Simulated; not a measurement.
**Run report: LaSb, Wannier-function calculation (part 1 of 2)**

LaSb (4 atoms in the cell), computed with maximally localised Wannier functions of PBE bands, plane waves, PAW, no spin polarisation.

The structure was built on a prototype by a generator. The geometry comes from this level: r2SCAN. It belongs to a series of runs on one base structure; here: metal d and anion p, disentangled. Figures and captions count atoms from 1; the log counts them from 0 in places.

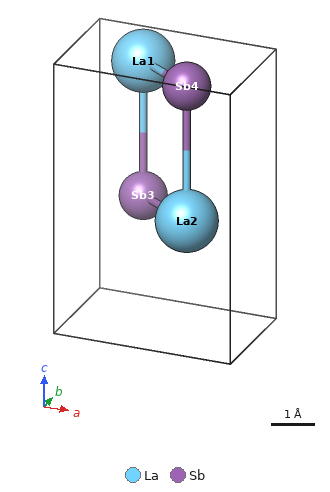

The structure as given in the input (ball-and-stick view of the cell of the calculation, seen slightly off an axis; atoms are numbered from 1 in the order of the input). An atom can appear more than once, as a periodic image.

Results in brief

```tsv
quantity	value
outcome	converged
space group (tolerance 0.01 Å)	P6₃/mmc (194)
electrons treated	52
free energy	−25473.2782 eV
total spread of the Wannier functions	52.196 Å²
Fermi energy	7.067 eV
band gap	none (metallic)
hardware	4 threads of Arm Neoverse V1, 24 GiB of memory available, shared host
wall time	51 s (CPU time 3.2 min)
peak memory	1.2 GiB
```

Notes

Warnings of the run: the structure was made exactly symmetric.

Input
```yaml
crystal:
  lattice:
    - [5.5550743633, 0.0, 0.0]
    - [-2.7775371816, 4.8108355186, 0.0]
    - [0.0, 0.0, 6.5014741792]
  atoms:
    - { symbol: La, position: [0.3333333333, 0.6666666667, -0.062499016] }
    - { symbol: La, position: [0.6666666667, 0.3333333333, 0.437500984] }
    - { symbol: Sb, position: [0.3333333333, 0.6666666667, 0.437499016] }
    - { symbol: Sb, position: [0.6666666667, 0.3333333333, 0.937499016] }
kpoints:
  mp_grid: { grid: [6, 6, 4] }
  band_path:
    path:
      - [[0.0, 0.0, 0.0], [0.5, -2.85604950767e-17, 1.25109970232e-35], [0.3333333333333, 0.3333333333333, 7.048021115907e-36], [0.0, 0.0, 0.0], [1.615504049794e-51, -7.408032650046e-52, 0.5], [0.5, -2.85604950767e-17, 0.5], [0.3333333333333, 0.3333333333333, 0.5], [1.615504049794e-51, -7.408032650046e-52, 0.5]]
      - [[0.5, -2.85604950767e-17, 0.5], [0.5, -2.85604950767e-17, 1.25109970232e-35]]
      - [[0.3333333333333, 0.3333333333333, 0.5], [0.3333333333333, 0.3333333333333, 7.048021115907e-36]]
    npoints: 10
hamiltonian:
  xc: pbe
scf:
  occupations: { method: fermi_dirac, width: 0.02 }
  n_extra_bands: 16
output:
  forces: false
  stress: false
  eigenvalues: true
  wannier:
    kmesh: [6, 6, 4]
    projections: [{ species: La, l: d, shell: 5 }, { species: Sb, l: p, shell: 5 }]
    minimise: true
    write_hr: true
    conv_tol: 1.0e-08
    max_iter: 3000
    disentanglement: { window: [-2.91, 16.09], frozen_window: [1.09, 8.09] }
  write_density: true
  write_potential: true
  elf: true
  volumetric_format: npy
```

File wannier.win
```
! dft wannier90 interface
! projections by site (counted from 0) and shell: 0 5D, 1 5D, 2 5P, 3 5P
! states of the run's bands (counted from 1): 1-60
num_bands = 60
num_wann  = 16
num_iter  = 2000
conv_tol = 1e-8
conv_window = 5
dis_win_min = -2.91
dis_win_max = 16.09
dis_froz_min = 1.09
dis_froz_max = 8.09
dis_num_iter = 10000
guiding_centres = true
shell_list = 2 1
write_hr = true

begin unit_cell_cart
Ang
        5.555074363340723  -2.8867431727364873e-11                      0.0
      -2.7775371816453616        4.810835518579167                      0.0
                      0.0                      0.0             6.5014741792
end unit_cell_cart

begin atoms_frac
La        0.3333333333333333       0.6666666666666666     -0.06250000000000003
La        0.6666666666666666       0.3333333333333333                   0.4375
Sb        0.3333333333333333       0.6666666666666666                   0.4375
Sb        0.6666666666666666       0.3333333333333333                   0.9375
end atoms_frac

mp_grid = 6 6 4
```

Command:
```bash
dft run input.yaml --threads 4 --pin off --max-ram 3686MiB --backend cpu --events-out ev --progress --plain --runs-dir out
```

Output
```
Warning: the atoms were moved onto the symmetric positions of the space group found under crystal.symmetry.tolerance 1.0e-5 (fractional; no operation is sought that the atoms, as they stand in a round, miss by more than twice it, and no atom is moved by as much as it), and the run uses the moved positions. Before a round's move an operation carried an atom to 1.28e-5 Å from where it should land, the largest such distance. Atom 0 (counting from 0) moved farthest, by 6.40e-6 Å; the longest move in fractions of the cell, of whichever atom, is 0.09 of the tolerance, in 1 round. To run the atoms as typed, lower crystal.symmetry.tolerance until the operations that they miss are no longer found, or set crystal.symmetry.detect: false (a key that needs symmetry detection or time reversal refuses this as the deck is read). The positions used, in the order of the run's atom list: position: [0.3333333333333333, 0.6666666666666666, -0.06250000000000003]; position: [0.6666666666666666, 0.3333333333333333, 0.4375]; position: [0.3333333333333333, 0.6666666666666666, 0.4375]; position: [0.6666666666666666, 0.3333333333333333, 0.9375]; The lattice was moved too: crystal.lattice keeps the space group found at crystal.symmetry.tolerance 1.0e-5 only nearly: the operation that it misses by the most changes a squared length by the fraction 3.58e-11. The run uses the lattice that is a stretch of the typed one, with no rotation, onto the one that keeps every operation to a double's rounding (on a very oblique basis the stretch itself rounds by more); the deck's lattice vector that moved farthest moved by 4.99e-11 Å. To run the lattice as typed, set crystal.symmetry.detect: false, as for the atoms. crystal.lattice made exact, in Å and degrees: [[5.555074363340723, -2.8867431727364873e-11, 0.0], [-2.7775371816453616, 4.810835518579167, 0.0], [0.0, 0.0, 6.5014741792]]. Pasted over the deck's crystal.lattice, beside positions in fractional coordinates, it runs the same cell (given as lengths and angles, that cell in the form's own orientation, a rigid turn of the misfit's size from the one run here, for which a checkpoint.post_process_only pass over this run's state can be refused: where this run relaxes nothing, give such a pass this deck's own crystal.lattice, as typed; behind a relaxation, as crystal.lattice, the state's own cell, identity.cell in its checkpoint.json), and a matrix so pasted ends this notice, except on a very skew basis of the lattice, where the rounding of the pasted numbers themselves can read as a misfit: the cell is then moved again, and that move is told again. The lattice as run is in this notice's lattice.as_run_ang field (Run.prep()["deck_notices"] in Python, the deck_notice line of an events file, deck_notices of dft run --dry-run=json, or deck_notices in record.json in the deck's checkpoint.write directory).
La: projections on atomic orbitals take those of the free atom [Kr 4d10] 4f0 5s2 5p6 5d1 6s2, of charge +0.00 (hamiltonian.pseudopotentials.projection_atoms); the dataset's partial waves leave at most 1.9e-5 of an orbital's norm unspanned inside its sphere
scf.n_extra_bands = 16 over 26 filled bands (N_el = 52.0): the run solves 42 bands
Engine: dft, aarch64-unknown-linux-gnu
Pseudopotentials: kind: paw
Pseudopotential: La, paw, valence charge 11, recommended cutoff 420 eV (normal), La.paw
Pseudopotential: Sb, paw, valence charge 15, recommended cutoff 420 eV (normal), Sb.paw
Functional definition: PBE
  parameter kappa = 0.804
  parameter beta = 0.06672455060314922
  exchange = pbe_x(kappa = kappa, mu = beta*pi^2/3)
  correlation = pbe_c(beta = beta)
Crystal: 4 atoms, lattice volume = 173.749 Å³
Basis set: ecut = 420 eV, 3405 PW (Γ)
Bands: 42, of which v1, the nominal top of the filled ones, is band 26 counted from 1 (25 counted from 0)
Symmetry: 24 space group operations
Space group: P63/mmc (ITA 194), of the structure as read, at distance tolerance 5.6e-5 Å
k-points: 21 of 144
Non-local potential: La, projectors of the file, l = 0: 3, l = 1: 2, l = 2: 2, l = 3: 3
Non-local potential: Sb, projectors of the file, l = 0: 2, l = 1: 2, l = 2: 2, l = 3: 2
PAW form: soft (Blöchl's): semilocal exchange-correlation on the pseudo side does not see the compensation charge
PAW one-centre angular grid: La, 590 points (default); XC on 64 Gauss nodes
PAW one-centre angular grid: Sb, 590 points (default); XC on 64 Gauss nodes
Initial density: superposition of atomic densities (neutral atoms: chi_scale 0, normalization atom), corrected by the library's trained network
Initial wavefunctions: pseudopotential atomic-orbital guess
Functional: x = pbe(κ = 0.804, μ = 0.2195149727645171), c = pbe(β = 0.06672455060314922)
SCF iter   1: F=—  HF=-25473.279732 eV  |F-HF|=—  |Δ(HF+E_count)|=         —  Δρ=1.76e-3  dr2=5.98e-3  ethr=1.77e-3  ⟨swp⟩=6.4  Hψ=3463  notcnv=0
preconditioner: auto → Resta (q_TF=auto, 2.231 Å⁻¹)  ε∞=6.4  [insulator: Δε(μ)=0.298 eV  Ē_g=4.862 eV  σ=0.020 eV  W_gap=0.57  n_scr=22 (ndim 8)  ℏωp=11.3 eV  f_vac=0.119  D(μ)=0.43/eV (n_scr^D=0)  ε∞_Penn≈6.4]
SCF iter   2: F=—  HF=-25473.277490 eV  |F-HF|=—  |Δ(HF+E_count)|=   2.24e-3  Δρ=1.03e-3  dr2=2.76e-3  ethr=1.15e-5  ⟨swp⟩=2.7  Hψ=1809  notcnv=0  defer=170
SCF iter   3: F=—  HF=-25473.277874 eV  |F-HF|=—  |Δ(HF+E_count)|=   3.85e-4  Δρ=3.79e-4  dr2=3.80e-4  ethr=5.31e-6  ⟨swp⟩=2.0  Hψ=1382  notcnv=0  defer=170
SCF iter   4: F=—  HF=-25473.278056 eV  |F-HF|=—  |Δ(HF+E_count)|=   1.82e-4  Δρ=1.49e-4  dr2=9.62e-5  ethr=7.31e-7  ⟨swp⟩=2.1  Hψ=1184  notcnv=0  defer=170
SCF iter   5: F=—  HF=-25473.278164 eV  |F-HF|=—  |Δ(HF+E_count)|=   1.08e-4  Δρ=5.34e-5  dr2=1.54e-5  ethr=1.85e-7  ⟨swp⟩=2.0  Hψ=987  notcnv=0  defer=170
SCF iter   6: F=—  HF=-25473.278189 eV  |F-HF|=—  |Δ(HF+E_count)|=   2.46e-5  Δρ=2.16e-5  dr2=1.23e-6  ethr=2.97e-8  ⟨swp⟩=2.5  Hψ=1183  notcnv=0  defer=170
SCF iter   7: F=-25473.278191 eV  HF=-25473.278191 eV  |F-HF|=4.19e-8  |Δ(HF+E_count)|=   2.10e-6  Δρ=4.61e-6  dr2=4.57e-8  ethr=1.92e-10  ⟨swp⟩=7.2  Hψ=4224  notcnv=0
SCF 1 converged in 7 iterations: F = -25473.278191 eV  dr2 = 4.57e-8
  greatest PAW one-centre occupation: 0.995 electrons in one spin orbital (limit 2), on the Sb atom at site 3 (counted from 0), in its partial waves of l = 2
```

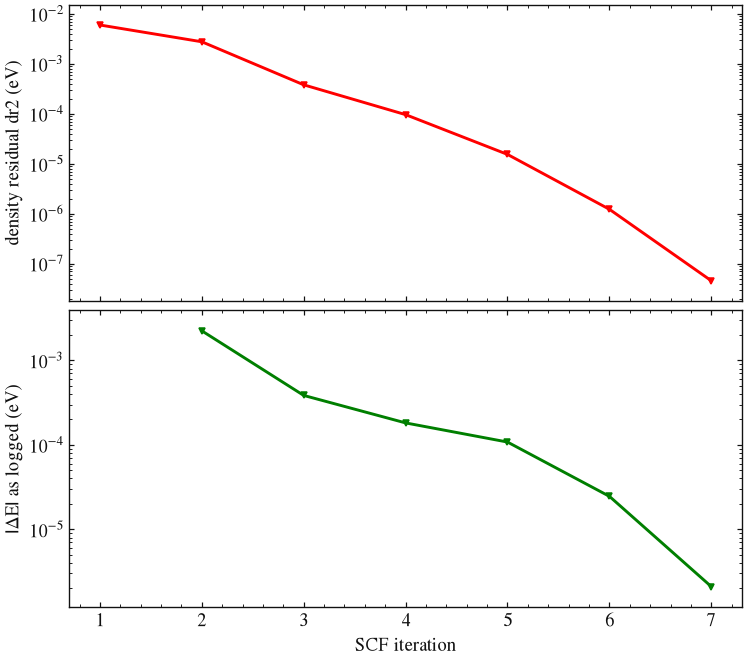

Convergence of the self-consistent field: density residual dr2 and size of the energy change against the SCF iteration. The residual falls at every step.

```
NSCF: frozen V_eff on 93 k-points
NSCF: frozen V_eff on 25 k-points
the Wannier pass solved 25 of the 144 points of its mesh, and has the states at the others by symmetry: states obtained by the crystal's operations at points that were solved too leave a residual of 2.66e-13 eV (read by the count's bands and the next), within 5.56e-6 eV
NSCF: frozen V_eff on 25 k-points
the Wannier pass solved 25 of the 144 points of its mesh, and has the states at the others by symmetry: states obtained by the crystal's operations at points that were solved too leave a residual of 5.07e-13 eV (read by the count's bands and the next), within 5.56e-6 eV
NSCF: frozen V_eff on 25 k-points
the Wannier pass solved 25 of the 144 points of its mesh, and has the states at the others by symmetry: states obtained by the crystal's operations at points that were solved too leave a residual of 6.66e-13 eV (read by the count's bands and the next), within 5.56e-6 eV
SCF converged after 7 iterations
Free energy (F): -25473.278191 eV
Harris-Foulkes:  -25473.278191 eV  (|F-HF|=4.19e-8)
Internal energy: -25473.277662 eV  (E = F + TS)
E sigma→0 (E₀):  -25473.277927 eV
Entropy (-TS):   -0.000529 eV (-0.132 meV/atom)
Fermi energy:    7.067068 eV
--- Per-component energies (eV) ---
  E_band       = -570.917326
  E_kinetic    = 796.169699
  E_local      = -5058.158510  (includes V_loc(G=0)·N_el)
  E_nonlocal   = 918.116951
  E_hartree    = 2190.683289
  E_xc         = -554.073382
  E_vxc        = -485.641669  (∫ρ·V_xc dr)
  E_paw        = -19987.237513  (= ΣΔE_a)
  E_vpaw       = -1122.763005  (= ΣTr[D̂ρ^β])
  E_aug_tail   = -0.000003  (compensation charges beyond the density's cutoff)
  E_ewald      = -3778.778193
  E_smearing   = -0.000529  (= −TS)
  E_closure    = -0.000000  (closes the sum)
  Σ components = -25473.278191   (vs F -25473.278191, Δ=0.00e0)
--- Band table (eV; the first three rows and the last of 21) ---
  k-point 0: bands = ["-25.9504", "-25.9347", "-20.6619", "-20.6556", "-20.6522", "-20.6522", "-20.6520", "-20.6520", "-20.6369", "-20.6369", "-20.6343", "-20.6343", "-9.7165", "-9.6796", "-9.6796", "-9.6050", "-9.6050", "-9.5263", "-1.6894", "-1.2181", "5.4237", "5.4237", "5.4973", "5.4973", "5.7417", "7.0857", "7.8233", "7.8233", "8.2588", "8.6227", "8.6227", "8.7115", "8.7125", "8.7158", "8.7470", "8.7486", "8.7486", "8.8483", "8.8483", "8.8793", "8.9084", "8.9084"]
  k-point 1: bands = ["-25.9476", "-25.9365", "-20.6628", "-20.6583", "-20.6523", "-20.6523", "-20.6521", "-20.6521", "-20.6365", "-20.6365", "-20.6347", "-20.6347", "-9.6938", "-9.6683", "-9.6683", "-9.6155", "-9.6155", "-9.5599", "-1.4956", "-1.1440", "5.2092", "5.3464", "5.3464", "5.3771", "5.3771", "5.9376", "8.1720", "8.1720", "8.3468", "8.6281", "8.6281", "8.6480", "8.7167", "8.7418", "8.7441", "8.7618", "8.7618", "8.8132", "8.8184", "8.8184", "9.0635", "9.0635"]
  k-point 2: bands = ["-25.9416", "-25.9416", "-20.6623", "-20.6623", "-20.6522", "-20.6522", "-20.6522", "-20.6522", "-20.6355", "-20.6355", "-20.6355", "-20.6355", "-9.6415", "-9.6415", "-9.6415", "-9.6415", "-9.6323", "-9.6323", "-1.1754", "-1.1754", "4.9491", "4.9491", "5.2750", "5.2750", "5.2750", "5.2750", "8.5217", "8.5217", "8.5470", "8.5470", "8.5470", "8.5470", "8.7293", "8.7293", "8.7723", "8.7723", "8.7913", "8.7913", "8.7913", "8.7913", "9.6668", "9.6668"]
```
